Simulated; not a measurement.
# Current across vacuum gaps: Nb(100) / 4.0 Å vacuum / Nb(100) and others, part 2 of 2

Aim: how fast does the conductance fall with the vacuum gap, starting from Nb(100) / 4.0 Å vacuum / Nb(100)?

unnamed code; plane-wave DFT, PBE, PAW files; density and current solved under bias between two reservoirs (Landauer), atoms on ideal sites; PAW set soft_1.

So far. Step 2 (The sweep at 4.0 Å): I/V at 0.4 V is 0.4231 G0 per cell. The conductance at 0 V is 1.3 times that: the 0 V transmission averaged over ±0.2 eV is 0.52; the step from there to 0.42 is the change of the transmission under bias.

### Step 3. Gap of 5.5 Å, plane to plane

The electrodes are moved to 5.5 Å; the physical settings stay.

The cell differs from the one that the last finished run ended in (c 64.288 → 65.788 Å).

The input, input.yaml:

```yaml
crystal:
  lattice:
    - [3.3063, 0.0, 0.0]
    - [0.0, 3.3063, 0.0]
    - [0.0, 0.0, 65.7882]
  atoms:
    - { symbol: Nb, position: [0.0, 0.0, 0.1064020599] }
    - { symbol: Nb, position: [0.5, 0.5, 0.1315304264] }
    - { symbol: Nb, position: [0.0, 0.0, 0.1566587929] }
    - { symbol: Nb, position: [0.5, 0.5, 0.1817871594] }
    - { symbol: Nb, position: [0.0, 0.0, 0.2069155259] }
    - { symbol: Nb, position: [0.5, 0.5, 0.2320438924] }
    - { symbol: Nb, position: [0.0, 0.0, 0.2571722589] }
    - { symbol: Nb, position: [0.5, 0.5, 0.2823006253] }
    - { symbol: Nb, position: [0.0, 0.0, 0.3074289918] }
    - { symbol: Nb, position: [0.5, 0.5, 0.3325573583] }
    - { symbol: Nb, position: [0.0, 0.0, 0.3576857248] }
    - { symbol: Nb, position: [0.5, 0.5, 0.3828140913] }
    - { symbol: Nb, position: [0.0, 0.0, 0.4079424578] }
    - { symbol: Nb, position: [0.5, 0.5, 0.4330708243] }
    - { symbol: Nb, position: [0.0, 0.0, 0.4581991907] }
    - { symbol: Nb, position: [0.0, 0.0, 0.5418008093] }
    - { symbol: Nb, position: [0.5, 0.5, 0.5669291757] }
    - { symbol: Nb, position: [0.0, 0.0, 0.5920575422] }
    - { symbol: Nb, position: [0.5, 0.5, 0.6171859087] }
    - { symbol: Nb, position: [0.0, 0.0, 0.6423142752] }
    - { symbol: Nb, position: [0.5, 0.5, 0.6674426417] }
    - { symbol: Nb, position: [0.0, 0.0, 0.6925710082] }
    - { symbol: Nb, position: [0.5, 0.5, 0.7176993747] }
    - { symbol: Nb, position: [0.0, 0.0, 0.7428277411] }
    - { symbol: Nb, position: [0.5, 0.5, 0.7679561076] }
    - { symbol: Nb, position: [0.0, 0.0, 0.7930844741] }
    - { symbol: Nb, position: [0.5, 0.5, 0.8182128406] }
    - { symbol: Nb, position: [0.0, 0.0, 0.8433412071] }
    - { symbol: Nb, position: [0.5, 0.5, 0.8684695736] }
    - { symbol: Nb, position: [0.0, 0.0, 0.8935979401] }
kpoints:
  mp_grid: { grid: [6, 6, 1] }
hamiltonian:
  xc: pbe
  pseudopotentials: { kind: paw, paw: { folder: soft_1 } }
scf:
  occupations: { method: fermi_dirac, width: 0.1 }
  max_iter: 80
output:
  current_voltage:
    leads: [[6, 8], [21, 23]]
    bias: [0.4, 0.8]
    kmesh: [14, 14]
    de: 0.036
    electrode_ends: [14, 15]
  write_potential: true
  write_density: true
  volumetric_format: npy
```

Command:

```
$ dft run input.yaml --threads 4 --pin off --max-ram 15360MiB --backend cpu --events-out ev --progress --plain --runs-dir out
```

Numbers of over 12 decimals in the logs are rounded to 6 here.

The log of the run:

```text
[...]
Crystal: 30 atoms, lattice volume = 719.172 Å³
Basis set: ecut = 420 eV, 14211 PW (Γ)
Bands: 234, of which v1, the nominal top of the filled ones, is band 195 counted from 1 (194 counted from 0)
Symmetry: 16 space group operations
[...]
k-points: 10 of 36
[...]
SCF iter   1: F=—  HF=-136589.719218 eV  |F-HF|=—  |Δ(HF+E_count)|=         —  Δρ=7.87e-2  dr2=8.08e2  ethr=3.10e-3  ⟨swp⟩=7.6  Hψ=10148  notcnv=0  defer=5
[...]
SCF iter  13: F=-136563.361847 eV  HF=-136563.361847 eV  |F-HF|=3.89e-8  |Δ(HF+E_count)|=   1.74e-8  Δρ=1.17e-6  dr2=4.58e-8  ethr=2.56e-11  ⟨swp⟩=15.3  Hψ=8647  notcnv=0
SCF 1 converged in 13 iterations: F = -136563.361847 eV  dr2 = 4.58e-8
[...]
bias +0 V, iteration  1: dr2 2.06e-1 eV, mean Fermi level 12.6183 eV
bias +0 V, iteration  2: dr2 1.56e-3 eV, mean Fermi level 12.6180 eV
bias +0 V, iteration  3: dr2 2.62e-4 eV, mean Fermi level 12.6185 eV
bias +0 V, iteration  4: dr2 2.08e-5 eV, mean Fermi level 12.6186 eV
bias +0 V, iteration  5: dr2 1.96e-6 eV, mean Fermi level 12.6187 eV
bias +0 V, iteration  6: dr2 4.21e-8 eV, mean Fermi level 12.6187 eV
bias +0.4 V, iteration  1: dr2 9.09e2 eV, mean Fermi level 12.6259 eV
bias +0.4 V, iteration  2: dr2 4.11e1 eV, mean Fermi level 12.6137 eV
bias +0.4 V, iteration  3: dr2 1.51e0 eV, mean Fermi level 12.6180 eV
bias +0.4 V, iteration  4: dr2 2.17e-2 eV, mean Fermi level 12.6171 eV
bias +0.4 V, iteration  5: dr2 2.81e-4 eV, mean Fermi level 12.6171 eV
bias +0.4 V, iteration  6: dr2 4.43e-5 eV, mean Fermi level 12.6169 eV
bias +0.4 V, iteration  7: dr2 7.85e-6 eV, mean Fermi level 12.6167 eV
bias +0.4 V, iteration  8: dr2 3.36e-7 eV, mean Fermi level 12.6167 eV
bias +0.4 V, iteration  9: dr2 2.82e-8 eV, mean Fermi level 12.6167 eV
bias +0.8 V, iteration  1: dr2 2.66e-1 eV, mean Fermi level 12.6170 eV
bias +0.8 V, iteration  2: dr2 3.93e-3 eV, mean Fermi level 12.6169 eV
bias +0.8 V, iteration  3: dr2 3.34e-4 eV, mean Fermi level 12.6169 eV
bias +0.8 V, iteration  4: dr2 6.17e-5 eV, mean Fermi level 12.6169 eV
bias +0.8 V, iteration  5: dr2 5.61e-6 eV, mean Fermi level 12.6169 eV
bias +0.8 V, iteration  6: dr2 2.34e-6 eV, mean Fermi level 12.6169 eV
bias +0.8 V, iteration  7: dr2 4.39e-8 eV, mean Fermi level 12.6169 eV
transmission: 155 of 1548 steps passed
transmission: 311 of 1548 steps passed
[...]
transmission: 1584 of 1584 steps passed
[...]
SCF converged after 13 iterations
Free energy (F): -136563.361847 eV
[...]
Internal energy: -136562.048904 eV  (E = F + TS)
E sigma→0 (E₀):  -136562.705375 eV
Entropy (-TS):   -1.312943 eV (-43.765 meV/atom)
Fermi energy:    12.613800 eV
[...]
--- Band table (eV; the first three rows and the last of 10) ---
  k-point 0: bands = [... 191 lower, 12.9424, 12.9424, 12.9723, 12.9723, 13.0383, 13.0383, 13.0388, 13.0388, ... 35 higher]
  k-point 1: bands = [... 191 lower, 12.6730, 12.6732, 12.7061, 12.7573, 12.7931, 12.8631, 12.8714, 12.9690, ... 35 higher]
  k-point 2: bands = [... 191 lower, 12.7501, 12.8211, 12.8214, 12.8315, 12.8546, 12.8594, 12.8628, 12.9679, ... 35 higher]
  k-point 9: bands = [... 191 lower, 12.8075, 12.8136, 12.8136, 13.3714, 13.3714, 13.3793, 13.3793, 13.9657, ... 35 higher]
--- Current–voltage curve ---
[...]
electrodes : end at 30.14 and 35.64 Å
  density    : 406 bands, filled at a thermal energy of 1.000e-1 eV; current at 300 K
[...]
At 0 V the conductance is 1.2624e-5 S, 1.1548e14 S/m².
```

Wall time 24 min (4 threads of Arm Neoverse V1, shared host); peak memory 7.6 GiB.

Numbers from this step:

| Item | Value |
| --- | --- |
| free energy | -136563.3618 eV |
| energy at zero smearing | -136562.7054 eV |
| Fermi energy | 12.61 eV |
| conductance at 0 V | 1.15e14 S/m² |
| conductance at 0 V per cell | 0.1629 G₀ |
| current at 0.4 V | 4.35e-6 A |
| voltage drop at 0.4 V | 0.3791 V |
| current at 0.8 V | 6.73e-6 A |
| voltage drop at 0.8 V | 0.7673 V |
| I/V at the lowest positive bias, per cell | 0.1403 G₀ |

Cell area 10.932 Å². Current through one cell, I against bias:

```csv
bias (V),"current through one cell, I (μA)"
0.000,0
0.400,4.35
0.800,6.73
```

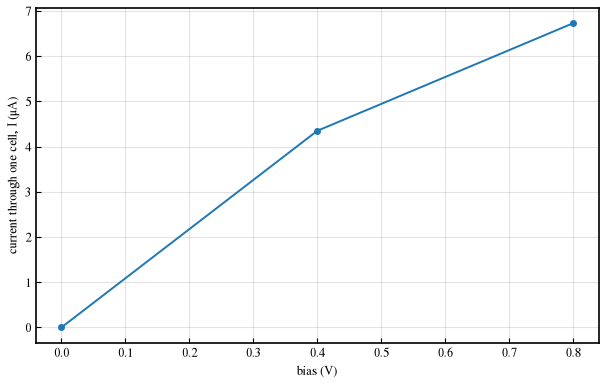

Current through one cell, I against bias.

Curves for up to five of the biases; the window between the two Fermi levels is ±V/2. The transmission per spin, zone mean by energy, zero at the mean Fermi level; read off at these points:

```csv
energy (eV),0 V,0.4 V,0.8 V
-0.684,-,-,0.0492
-0.612,-,-,0.0706
-0.540,-,-,0.0802
-0.432,-,0.106,0.0598
-0.360,-,0.143,0.0697
-0.288,0.115,0.0867,0.120
-0.216,0.123,0.107,0.135
-0.108,0.134,0.0922,0.0822
-0.036,0.153,0.147,0.100
0.000,0.159,0.156,0.108
0.036,0.173,0.176,0.0977
0.108,0.212,0.156,0.0896
0.216,0.275,0.106,0.109
0.288,0.183,0.126,0.129
0.360,-,0.184,0.135
0.432,-,0.149,0.122
0.540,-,-,0.169
0.612,-,-,0.135
0.684,-,-,0.0969
```

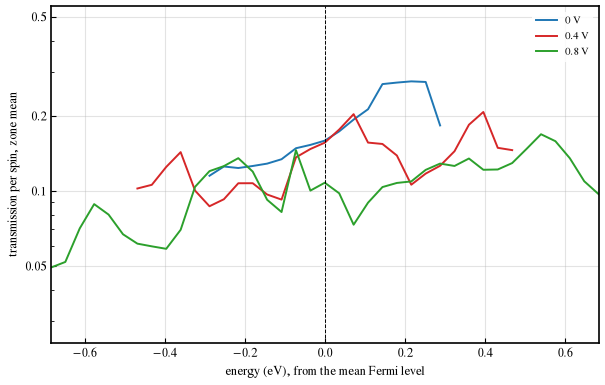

Transmission per spin, zone mean against energy.

Open channels of the leads at 0 V, zone mean against energy, zero at the Fermi level:

```csv
energy (eV),channels left,channels right
-0.288,3.34,3.34
-0.252,3.38,3.38
-0.216,3.18,3.18
-0.180,3.06,3.06
-0.144,2.89,2.89
-0.108,2.87,2.87
-0.072,2.85,2.85
-0.036,2.83,2.83
0.000,2.71,2.71
0.036,2.61,2.61
0.072,2.57,2.57
0.108,2.48,2.48
0.144,2.32,2.32
0.180,2.16,2.16
0.216,1.97,1.97
0.252,1.93,1.93
0.288,1.73,1.73
```

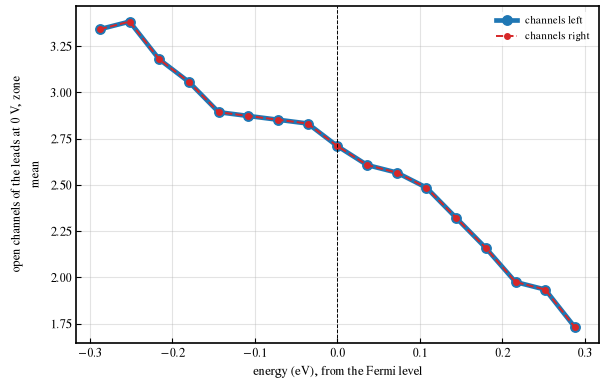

Open channels of the leads at 0 V, zone mean against energy.

Table of Hartree potential energy less that at 0 V, planar mean by z:

```csv
z (Å),0.4 V (eV),0.8 V (eV)
0,-0.00191,4.5e-4
5,0.196,0.395
10,0.198,0.398
15,0.196,0.394
20,0.187,0.380
25,0.191,0.384
30,0.175,0.338
35,-0.139,-0.277
40,-0.188,-0.384
45,-0.193,-0.391
50,-0.199,-0.397
55,-0.201,-0.400
60,-0.208,-0.412
65,-0.0358,-0.0672
```

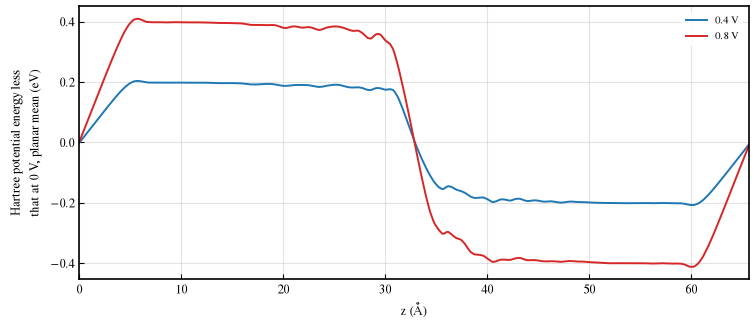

Hartree potential energy less that at 0 V, planar mean against z.

I/V at 0.4 V is 0.1403 G0 per cell, against 0.4231 at 4 Å.

By hand for the two widest gaps: β = ln(0.423/0.140) / (5.5 − 4) Å = 0.736 Å⁻¹, and ħ²β²/8m = 0.9525 eV Å² × β² = 0.516 eV.

### Step 4. Differences of the sweep at 4.0 Å

This step: plane-wave DFT, PBE, PAW files; density and current solved under bias between two reservoirs (Landauer), differences of the sweep; PAW set soft_1.

dI/dV by differences against bias:

```csv
bias (V),dI/dV by differences (G0 a cell)
0.200,0.423
0.600,0.0900
```

### Step 5. Differences of the sweep at 5.5 Å

dI/dV by differences against bias:

```csv
bias (V),dI/dV by differences (G0 a cell)
0.200,0.140
0.600,0.0768
```

### Step 6. Fit against the gap

This step: plane-wave DFT, PBE, PAW files; density and current solved under bias between two reservoirs (Landauer), atoms on ideal sites; fit of ln against the gap; PAW set soft_1.

Conductance at 0 V against gap:

```csv
gap (Å),conductance at 0 V (S/m²)
4.000,3.9e14
5.500,1.2e14
```

Table of current at 0.8 V by gap:

```csv
gap (Å),current at 0.8 V (μA)
4.000,15.9
5.500,6.73
```

### Step 7. What came out

```yaml
i_v_at_0p4_v_gap_4_a: 0.4231 G0 per cell
i_v_at_0p4_v_gap_5p5_a: 0.1403 G0 per cell
decay_constant_beta_between_the_two_widest_gaps: 0.736 Å⁻¹
apparent_barrier_2beta_2_8m_from_the_widest_gaps: 0.516 eV
```

What this shows: Between the two widest gaps the current (at 0.4 V) falls by a factor of 2.1 per ångström (β = 0.74 Å⁻¹), an apparent barrier of 0.52 eV. The gaps are counted from plane to plane of nuclei. That is far under a work function; overlap of the surface potentials can't be assumed to explain it, and resonant states of the two faces may carry the current. The conductance at 0 V is 1.3 times I/V at 4 Å. At 4 Å the 0 V transmission averaged over ±0.2 eV is 0.52; the step from there to 0.42 is the change of the transmission under bias. The decay is taken from the current. At 0.8 V the share of the bias that falls between the cuts in the two leads rises from 88 % at 4 Å to 95.9 % at 5.5 Å. On every other k-point the current at 5.5 Å differs by up to 37 % (at 0.4 V), so the mesh isn't converged.

[Logs are printed without paths, hosts, clocks, repeated set-up lines and the standing remarks that a program may print on its own settings, such as how far it seeks lower states.]

[Hosts, paths, dates, database ids (printed as entryN), source tags and the programs' standing remarks are cut or masked in the printed files.]
